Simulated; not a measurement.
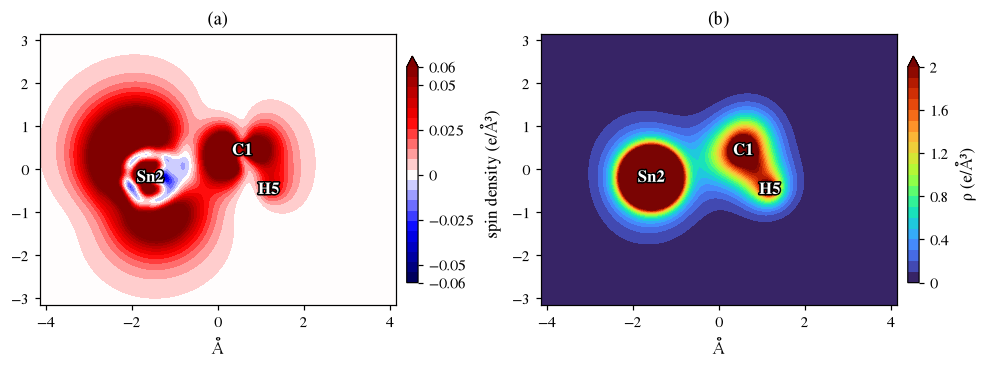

The picture shows: CH4Sn (SMILES [CH3][SnH]) (triplet). (a) spin density; (b) electron density on the plane of atoms Sn2, C1 and H5.

Geometry: B3LYP-D3(BJ)/def2-SVP; core potentials replace the inner electrons of Sn.

Level of theory: isolated molecule in a Gaussian basis; Kohn-Sham density functional theory, functional PBE0.

```xyz
6

C    -2.2097   -0.6469   -0.4990
Sn   -0.0991   -0.0824   -0.0856
H    -2.6139   -1.1178    0.4074
H    -2.7723    0.2626   -0.7442
H    -2.2113   -1.3426   -1.3489
H     1.0097   -1.3634    0.3501
```

**What does the map show?**

The plane passes through C, Sn and H nuclei.
C–Sn (2.22 Å): the density is about 0.61 e/Å³ at the midpoint.
C–H (1.10 Å): the density is about 1.9 e/Å³ at the midpoint.
The unpaired spin (2 electrons) lies mostly on Sn2 (about 1.6), C1 (about 0.2) and H6 (about 0.1), in electrons by Hirshfeld's partition.

Run time: the run behind this (6 atoms in its input) took 15 s of wall time on one thread of AMD EPYC (Zen 3). The command was `dft run input.yaml --threads 1 --pin off --max-ram 2610MiB --events-out events.jsonl --progress --plain --runs-dir runs`. The host was shared, and the program was a development build.
